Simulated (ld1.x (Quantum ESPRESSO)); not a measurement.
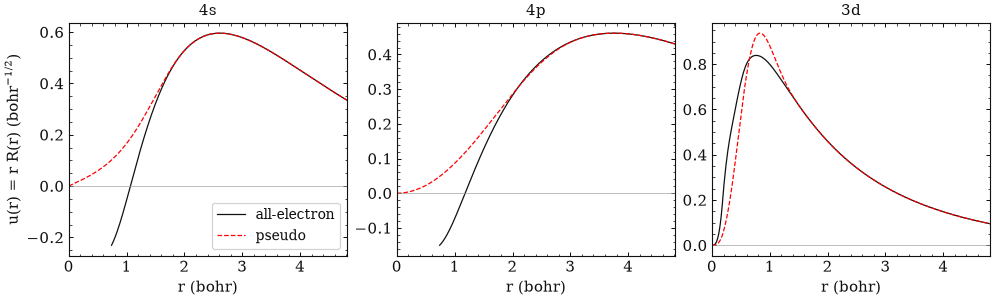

*Partial waves u(r) = r R(r), all-electron (solid) and pseudo (dashed). The innermost oscillations of some all-electron curves aren't drawn. Reference configuration 3d6 4s1 4p0.*

- Matching radii: 4s at 2.40 bohr; 4p at 3.70 bohr; 3d at 1.65 bohr. The curves merge smoothly, so the plot gives these only roughly.
- Nodes of the pseudo-waves: 4s has no node; 4p has no node; 3d has no node.

Mn: pseudopotential generation (part 1 of 2)

- system: manganese (Mn, Z = 25), core [Ar], reference valence 3d6 4s1 4p0, valence charge 7.
- method: TM potential, LDA (PZ), scalar-relativistic, made with ld1.x (Quantum ESPRESSO) 7.5

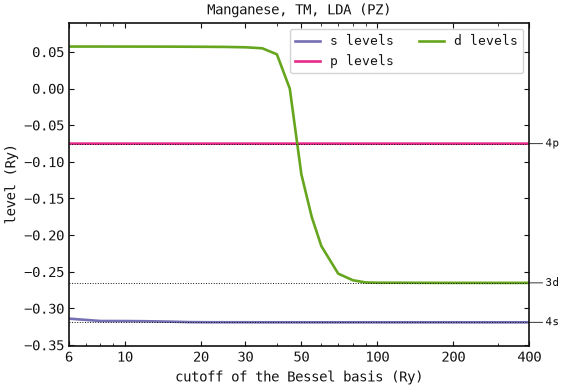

*The pseudo-atom Hamiltonian at the reference potential is diagonalised in spherical Bessel functions (20 bohr box) up to the cutoff. Curves: the lowest levels of each channel that holds a bound state. Dotted lines: the all-electron valence levels.*

- Ghost states: no ghost state below the valence levels in the s, p, d, f channels. The curves of the valence states settle on the dotted lines.
- All-electron valence levels: 4s: -0.32 Ry; 4p: -0.08 Ry; 3d: -0.27 Ry.

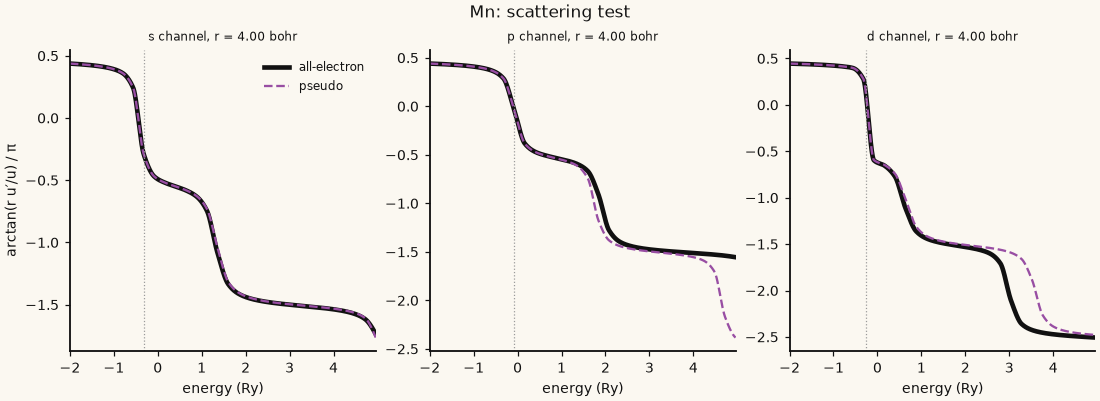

*Unwrapped phase arctan(r u′/u) in units of π against energy, all-electron (solid) and pseudo (dashed); the pseudo phase is matched to the all-electron one at the reference energy. Here u = r R(r). A near-vertical step is a level narrower than the spacing of the points behind the curves. The dotted line marks the reference energy of the channel.*

- Range over which the phases agree within 0.05 rad: s: up to about 1.1 Ry; p: up to about 1.3 Ry; d: up to about 0.3 Ry.
- Ghost states: Going away from the reference energies, the phases part by more than π/2 in: p at about 4.7 Ry (above its reference energy, pseudo phase lower); d at about 3.0 Ry (above its reference energy, pseudo phase higher). Such a step is either a state that only one of the two atoms has or an ordinary level shifted in energy. The separate test gives: no ghost state below the valence levels in the s, p, d, f channels.
- First channel to depart above its reference energy: the d channel: its phase error passes 0.05 rad 0.5 Ry above its reference energy, against 1.4 Ry for p.

These pictures come from the run below.

## The input
```
 &input
   title='Mn', zed=25., rel=1, dft='PZ', iswitch=3,
   config='[Ar] 3d6 4s1 4p0',
   nld=3, rlderiv=4.00, eminld=-2.0, emaxld=5.0, deld=0.02
 /
 &inputp
   pseudotype=2, tm=.true., lloc=-2, rcloc=3.10,
   nlcc=.true., new_core_ps=.true.,
   file_pseudopw='Mn.UPF', file_wfcaegen='ae.wfc', file_wfcncgen='nc.wfc', file_beta='beta', file_chi='chi'
 /
3
4S  1  0   1.00   0.00  2.40  2.40  0.0
4P  2  1   0.00   0.00  3.70  3.70  0.0
3D  3  2   6.00   0.00  1.65  1.65  0.0
 &test
   configts(1)='3d6 4s1 4p0'
 /
```

## Input of the test run
```
 &input
   title='Mn', zed=25., rel=1, dft='PZ', iswitch=2,
   config='[Ar] 3d6 4s1 4p0'
 /
 &test
   file_pseudo='Mn.UPF', nconf=10,
   configts(1)='3d6 4s1 4p0',
   configts(2)='3d5 4s2 4p0',
   configts(3)='3d5 4s1 4p0',
   configts(4)='3d5 4s0 4p0',
   configts(5)='3d6 4s0 4p0',
   configts(6)='3d5.5 4s1.5 4p0',
   configts(7)='3d4 4s2 4p1',
   configts(8)='3d5 4s1 4p1',
   configts(9)='3d6 4s1 4p0', lsdts(9)=1,
   configts(10)='3d5 4s2 4p0', lsdts(10)=1
 /
```

Command:
```bash
ld1.x < Mn.in > Mn.out
```

## The program's output
```
     Program LD1 v.7.5
     --------------------------- All-electron run ----------------------------

     Mn
     scalar relativistic calculation

     atomic number is 25.00
     dft =PZ   lsd =0 sic =0 latt =0  beta=0.20 tr2=1.0E-14
     Exchange-correlation= PZ
                           (   1   1   0   0   0   0   0)
     mesh =1187 r(mesh) = 100.09544 a.u. xmin = -7.00 dx = 0.01250
     1 Ry =  13.60569312 eV, c = 137.03599908

     n l     nl                  e(Ry)          e(Ha)          e(eV)
     1 0     1S 1( 2.00)      -471.1584      -235.5792     -6410.4368
     2 0     2S 1( 2.00)       -54.2007       -27.1003      -737.4377
     2 1     2P 1( 6.00)       -45.9411       -22.9705      -625.0603
     3 0     3S 1( 2.00)        -5.9651        -2.9825       -81.1588
     3 1     3P 1( 6.00)        -3.7025        -1.8513       -50.3757
     3 2     3D 1( 6.00)        -0.2652        -0.1326        -3.6080
     4 0     4S 1( 1.00)        -0.3190        -0.1595        -4.3402
     4 1     4P 1( 0.00)        -0.0752        -0.0376        -1.0237

     final scf error:  3.8E-15 reached in  30 iterations

     Etot =   -2312.305170 Ry,   -1156.152585 Ha,  -31460.514556 eV

     Ekin =    2336.655095 Ry,    1168.327547 Ha,   31791.812156 eV
     Encl =   -5531.338267 Ry,   -2765.669133 Ha,  -75257.691019 eV
     Eh   =     982.183858 Ry,     491.091929 Ha,   13363.292161 eV
     Exc  =     -99.805856 Ry,     -49.902928 Ha,   -1357.927854 eV

     normalization and overlap integrals

     s(1S/1S) =  1.000000  <r> =   0.0610  <r2> =    0.0050  r(max) =   0.0400
     s(2S/2S) =  1.000000  <r> =   0.2801  <r2> =    0.0927  r(max) =   0.2331
     s(2P/2P) =  1.000000  <r> =   0.2474  <r2> =    0.0753  r(max) =   0.1885
     s(3S/3S) =  1.000000  <r> =   0.8574  <r2> =    0.8505  r(max) =   0.7361
     s(3P/3P) =  1.000000  <r> =   0.9134  <r2> =    0.9881  r(max) =   0.7547
     s(3D/3D) =  1.000000  <r> =   1.3788  <r2> =    2.7299  r(max) =   0.7739
     s(4S/4S) =  1.000000  <r> =   3.2716  <r2> =   12.5093  r(max) =   2.6016
     s(4P/4P) =  1.000000  <r> =   4.9644  <r2> =   29.7450  r(max) =   3.7383

     ------------------------ End of All-electron run ------------------------

     --------------------- Generating NC pseudopotential ---------------------

      Generating local potential from pseudized AE potential:
      Matching radius rcloc =   3.1000
      Enforcing V''(0)=0 (lloc=-2)

      Local pseudo, rcloc= 3.099 Estimated cut-off energy=     3.26 Ry

      Computing core charge for nlcc:

       r > 1.01 : true rho core
      Core charge pseudized with two Bessel functions
      Integrated core pseudo-charge :  10.37

      Wfc   4S  rcut= 2.414  Using Troullier-Martins method

      Wfc   4P  rcut= 3.692  Using Troullier-Martins method

      Wfc   3D  rcut= 1.659  Using Troullier-Martins method

     ------------------- End of pseudopotential generation -------------------

     --------------------------- All-electron run ----------------------------

     Mn
     scalar relativistic calculation

     atomic number is 25.00
     dft =PZ   lsd =0 sic =0 latt =0  beta=0.20 tr2=1.0E-14
     Exchange-correlation= PZ
                           (   1   1   0   0   0   0   0)
     mesh =1187 r(mesh) = 100.09544 a.u. xmin = -7.00 dx = 0.01250
     1 Ry =  13.60569312 eV, c = 137.03599908

     n l     nl                  e(Ry)          e(Ha)          e(eV)
     1 0     1S 1( 2.00)      -471.1584      -235.5792     -6410.4368
     2 0     2S 1( 2.00)       -54.2007       -27.1003      -737.4377
     2 1     2P 1( 6.00)       -45.9411       -22.9705      -625.0603
     3 0     3S 1( 2.00)        -5.9651        -2.9825       -81.1588
     3 1     3P 1( 6.00)        -3.7025        -1.8513       -50.3757
     3 2     3D 1( 6.00)        -0.2652        -0.1326        -3.6080
     4 0     4S 1( 1.00)        -0.3190        -0.1595        -4.3402
     4 1     4P 1( 0.00)        -0.0752        -0.0376        -1.0237

     final scf error:  3.8E-15 reached in  30 iterations

     Etot =   -2312.305170 Ry,   -1156.152585 Ha,  -31460.514556 eV

     Ekin =    2336.655095 Ry,    1168.327547 Ha,   31791.812156 eV
     Encl =   -5531.338267 Ry,   -2765.669133 Ha,  -75257.691019 eV
     Eh   =     982.183858 Ry,     491.091929 Ha,   13363.292161 eV
     Exc  =     -99.805856 Ry,     -49.902928 Ha,   -1357.927854 eV

     normalization and overlap integrals

     s(1S/1S) =  1.000000  <r> =   0.0610  <r2> =    0.0050  r(max) =   0.0400
     s(2S/2S) =  1.000000  <r> =   0.2801  <r2> =    0.0927  r(max) =   0.2331
     s(2P/2P) =  1.000000  <r> =   0.2474  <r2> =    0.0753  r(max) =   0.1885
     s(3S/3S) =  1.000000  <r> =   0.8574  <r2> =    0.8505  r(max) =   0.7361
     s(3P/3P) =  1.000000  <r> =   0.9134  <r2> =    0.9881  r(max) =   0.7547
     s(3D/3D) =  1.000000  <r> =   1.3788  <r2> =    2.7299  r(max) =   0.7739
     s(4S/4S) =  1.000000  <r> =   3.2716  <r2> =   12.5093  r(max) =   2.6016
     s(4P/4P) =  1.000000  <r> =   4.9644  <r2> =   29.7450  r(max) =   3.7383

     ------------------------ End of All-electron run ------------------------

     Computing logarithmic derivative in   4.00440
     Computing logarithmic derivative in   4.00440
     Computing the partial wave expansion
     R is outside the sphere for l=    0 j= 0.00
     R is outside the sphere for l=    1 j= 0.00
     R is outside the sphere for l=    2 j= 0.00

     ---------------------- Testing the pseudopotential ----------------------

     Mn
     scalar relativistic calculation

     atomic number is 25.00   valence charge is  7.00
     dft =PZ   lsd =0 sic =0 latt =0  beta=0.20 tr2=1.0E-14
     mesh =1187 r(mesh) = 100.09544 xmin = -7.00 dx = 0.01250

     n l     nl             e AE (Ry)        e PS (Ry)    De AE-PS (Ry)
     3 2     3D   1( 6.00)       -0.26518       -0.26519        0.00000
     1 0     4S   1( 1.00)       -0.31900       -0.31900        0.00000
     2 1     4P   1( 0.00)       -0.07524       -0.07524        0.00000

     eps = 3.1E-15  iter =  7

     Etot =   -2312.305170 Ry,   -1156.152585 Ha,  -31460.514556 eV
     Etotps =   -48.816324 Ry,     -24.408162 Ha,    -664.179923 eV

     Ekin =      51.379422 Ry,      25.689711 Ha,     699.052648 eV
     Encl =     -53.808849 Ry,     -26.904425 Ha,    -732.106688 eV
     Ehrt =      28.804937 Ry,      14.402468 Ha,     391.911130 eV
     Ecxc =     -29.287127 Ry,     -14.643564 Ha,    -398.471666 eV
     (Ecc =     -18.940870 Ry,      -9.470435 Ha,    -257.703661 eV)
     Epseu=     -45.904706 Ry,     -22.952353 Ha,    -624.565347 eV

     ---------------------- End of pseudopotential test ----------------------
```

## Output of the test run (extracts)
```
     ---------------------- Testing the pseudopotential ----------------------

     Mn
     scalar relativistic calculation

     atomic number is 25.00   valence charge is  7.00
     dft =PZ   lsd =0 sic =0 latt =0  beta=0.20 tr2=1.0E-14
     mesh =1187 r(mesh) = 100.09544 xmin = -7.00 dx = 0.01250

     n l     nl             e AE (Ry)        e PS (Ry)    De AE-PS (Ry)
     3 2     3D   1( 6.00)       -0.26518       -0.26519        0.00000
     1 0     4S   1( 1.00)       -0.31900       -0.31900        0.00000
     2 1     4P   1( 0.00)       -0.07524       -0.07524        0.00000

     eps = 2.6E-15  iter =  7

     Etot =   -2312.305170 Ry,   -1156.152585 Ha,  -31460.514556 eV
     Etotps =   -48.816324 Ry,     -24.408162 Ha,    -664.179922 eV

     Ekin =      51.379422 Ry,      25.689711 Ha,     699.052649 eV
     Encl =     -53.808849 Ry,     -26.904425 Ha,    -732.106688 eV
     Ehrt =      28.804937 Ry,      14.402468 Ha,     391.911129 eV
     Ecxc =     -29.287127 Ry,     -14.643564 Ha,    -398.471666 eV
     (Ecc =     -18.940870 Ry,      -9.470435 Ha,    -257.703661 eV)
     Epseu=     -45.904706 Ry,     -22.952353 Ha,    -624.565347 eV

     ---------------------- End of pseudopotential test ----------------------

     ---------------------- Testing the pseudopotential ----------------------

     Mn
     scalar relativistic calculation

     atomic number is 25.00   valence charge is  7.00
     dft =PZ   lsd =0 sic =0 latt =0  beta=0.20 tr2=1.0E-14
     mesh =1187 r(mesh) = 100.09544 xmin = -7.00 dx = 0.01250

     n l     nl             e AE (Ry)        e PS (Ry)    De AE-PS (Ry)
     3 2     3D   1( 5.00)       -0.51502       -0.55224        0.03723  !
     1 0     4S   1( 2.00)       -0.38878       -0.38699       -0.00178
     2 1     4P   1( 0.00)       -0.10838       -0.10680       -0.00158

     eps = 8.9E-15  iter = 19

     Etot =   -2312.275944 Ry,   -1156.137972 Ha,  -31460.116915 eV
     Etotps =   -48.770177 Ry,     -24.385089 Ha,    -663.552066 eV
     dEtot_ae =       0.029226 Ry
     dEtot_ps =       0.046147 Ry,   Delta E=      -0.016921 Ry

     Ekin =      47.606019 Ry,      23.803009 Ha,     647.712884 eV
     Encl =     -52.382081 Ry,     -26.191041 Ha,    -712.694520 eV
     Ehrt =      27.102912 Ry,      13.551456 Ha,     368.753898 eV
     Ecxc =     -28.751356 Ry,     -14.375678 Ha,    -391.182124 eV
     (Ecc =     -18.940870 Ry,      -9.470435 Ha,    -257.703661 eV)
     Epseu=     -42.345671 Ry,     -21.172836 Ha,    -576.142205 eV

     ---------------------- End of pseudopotential test ----------------------

     ---------------------- Testing the pseudopotential ----------------------

     Mn
     scalar relativistic calculation

     atomic number is 25.00   valence charge is  7.00
     dft =PZ   lsd =0 sic =0 latt =0  beta=0.20 tr2=1.0E-14
     mesh =1187 r(mesh) = 100.09544 xmin = -7.00 dx = 0.01250

     n l     nl             e AE (Ry)        e PS (Ry)    De AE-PS (Ry)
     3 2     3D   1( 5.00)       -1.11813       -1.15765        0.03952  !
     1 0     4S   1( 1.00)       -0.89453       -0.89457        0.00003
     2 1     4P   1( 0.00)       -0.54353       -0.54377        0.00024

     eps = 6.1E-15  iter = 13

     Etot =   -2311.639903 Ry,   -1155.819951 Ha,  -31451.463127 eV
     Etotps =   -48.135135 Ry,     -24.067568 Ha,    -654.911879 eV
     dEtot_ae =       0.665268 Ry
     dEtot_ps =       0.681189 Ry,   Delta E=      -0.015921 Ry

     Ekin =      48.153392 Ry,      24.076696 Ha,     655.160275 eV
     Encl =     -48.032759 Ry,     -24.016380 Ha,    -653.518979 eV
     Ehrt =      23.204115 Ry,      11.602058 Ha,     315.708074 eV
     Ecxc =     -28.387874 Ry,     -14.193937 Ha,    -386.236709 eV
     (Ecc =     -18.940870 Ry,      -9.470435 Ha,    -257.703661 eV)
     Epseu=     -43.072009 Ry,     -21.536005 Ha,    -586.024540 eV

     ---------------------- End of pseudopotential test ----------------------

     ---------------------- Testing the pseudopotential ----------------------

     Mn
     scalar relativistic calculation

     atomic number is 25.00   valence charge is  7.00
     dft =PZ   lsd =0 sic =0 latt =0  beta=0.20 tr2=1.0E-14
     mesh =1187 r(mesh) = 100.09544 xmin = -7.00 dx = 0.01250

     n l     nl             e AE (Ry)        e PS (Ry)    De AE-PS (Ry)
     3 2     3D   1( 5.00)       -1.80947       -1.85377        0.04430  !
     1 0     4S   1( 0.00)       -1.43943       -1.44400        0.00457
     2 1     4P   1( 0.00)       -1.02222       -1.03083        0.00860  !

     eps = 9.5E-15  iter =  7

     Etot =   -2310.472970 Ry,   -1155.236485 Ha,  -31435.586200 eV
     Etotps =   -46.966134 Ry,     -23.483067 Ha,    -639.006812 eV
     dEtot_ae =       1.832200 Ry
     dEtot_ps =       1.850189 Ry,   Delta E=      -0.017989 Ry

     Ekin =      48.860224 Ry,      24.430112 Ha,     664.777210 eV
     Encl =     -43.031841 Ry,     -21.515921 Ha,    -585.478025 eV
     Ehrt =      19.336661 Ry,       9.668330 Ha,     263.088673 eV
     Ecxc =     -28.010744 Ry,     -14.005372 Ha,    -381.105588 eV
     (Ecc =     -18.940870 Ry,      -9.470435 Ha,    -257.703661 eV)
     Epseu=     -44.120434 Ry,     -22.060217 Ha,    -600.289081 eV

     ---------------------- End of pseudopotential test ----------------------

     ---------------------- Testing the pseudopotential ----------------------

     Mn
     scalar relativistic calculation

     atomic number is 25.00   valence charge is  7.00
     dft =PZ   lsd =0 sic =0 latt =0  beta=0.20 tr2=1.0E-14
     mesh =1187 r(mesh) = 100.09544 xmin = -7.00 dx = 0.01250

     n l     nl             e AE (Ry)        e PS (Ry)    De AE-PS (Ry)
     3 2     3D   1( 6.00)       -0.80893       -0.80572       -0.00321
     1 0     4S   1( 0.00)       -0.78047       -0.78336        0.00289
     2 1     4P   1( 0.00)       -0.45889       -0.46180        0.00291

     eps = 2.1E-15  iter =  9

     Etot =   -2311.759690 Ry,   -1155.879845 Ha,  -31453.092916 eV
     Etotps =   -48.269550 Ry,     -24.134775 Ha,    -656.740684 eV
     dEtot_ae =       0.545480 Ry
     dEtot_ps =       0.546774 Ry,   Delta E=      -0.001293 Ry

     Ekin =      52.496759 Ry,      26.248380 Ha,     714.254799 eV
     Encl =     -49.763241 Ry,     -24.881620 Ha,    -677.063383 eV
     Ehrt =      25.234575 Ry,      12.617288 Ha,     343.333886 eV
     Ecxc =     -29.053225 Ry,     -14.526613 Ha,    -395.289268 eV
     (Ecc =     -18.940870 Ry,      -9.470435 Ha,    -257.703661 eV)
     Epseu=     -47.184418 Ry,     -23.592209 Ha,    -641.976717 eV

     ---------------------- End of pseudopotential test ----------------------

     ---------------------- Testing the pseudopotential ----------------------

     Mn
     scalar relativistic calculation

     atomic number is 25.00   valence charge is  7.00
     dft =PZ   lsd =0 sic =0 latt =0  beta=0.20 tr2=1.0E-14
     mesh =1187 r(mesh) = 100.09544 xmin = -7.00 dx = 0.01250

     n l     nl             e AE (Ry)        e PS (Ry)    De AE-PS (Ry)
     3 2     3D   1( 5.50)       -0.37692       -0.39105        0.01413  !
     1 0     4S   1( 1.50)       -0.35131       -0.34972       -0.00158
     2 1     4P   1( 0.00)       -0.09042       -0.08929       -0.00112

     eps = 8.1E-15  iter =  9

     Etot =   -2312.313063 Ry,   -1156.156531 Ha,  -31460.621934 eV
     Etotps =   -48.820640 Ry,     -24.410320 Ha,    -664.238640 eV
     dEtot_ae =      -0.007892 Ry
     dEtot_ps =      -0.004316 Ry,   Delta E=      -0.003576 Ry

     Ekin =      49.730299 Ry,      24.865149 Ha,     676.615184 eV
     Encl =     -53.162825 Ry,     -26.581413 Ha,    -723.317083 eV
     Ehrt =      28.029049 Ry,      14.014524 Ha,     381.354635 eV
     Ecxc =     -29.049441 Ry,     -14.524720 Ha,    -395.237775 eV
     (Ecc =     -18.940870 Ry,      -9.470435 Ha,    -257.703661 eV)
     Epseu=     -44.367721 Ry,     -22.183861 Ha,    -603.653601 eV

     ---------------------- End of pseudopotential test ----------------------
```

(Continued in part 2.) Outcome of the run: generated.

Timing: the run behind this took 2.2 s of wall time on one thread (processor not recorded).
